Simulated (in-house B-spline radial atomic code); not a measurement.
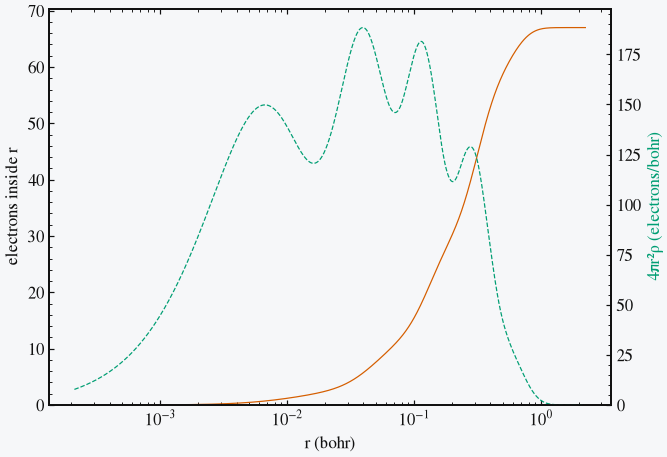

System: the americium ion Am²⁸⁺, configuration [Kr] 4d10 4f14 5s2 5p5 (high spin). All numbers are computed, not measured: scalar-relativistic (spin-free one-electron X2C) OLYP, spin-polarised, spherical fractional occupations, Fermi nucleus, basis-set limit (an in-house B-spline radial code). Radial functions and radii carry no picture-change correction.

The plot shows the number of electrons inside radius r (solid) and the radial density 4πr²ρ (dashed).

Describe it and give its main numbers.

The count levels off at 67 electrons. Half of them lie within 0.229 bohr, 90 % within 0.542 bohr and 99 % within 0.887 bohr. The radial density has minima at 0.016, 0.071 and 0.20 bohr, where the count stands at 2.0, 10.9 and 30.5; these part the shells that the density resolves.

The run behind this needed 0.4 s on one thread (processor not recorded).
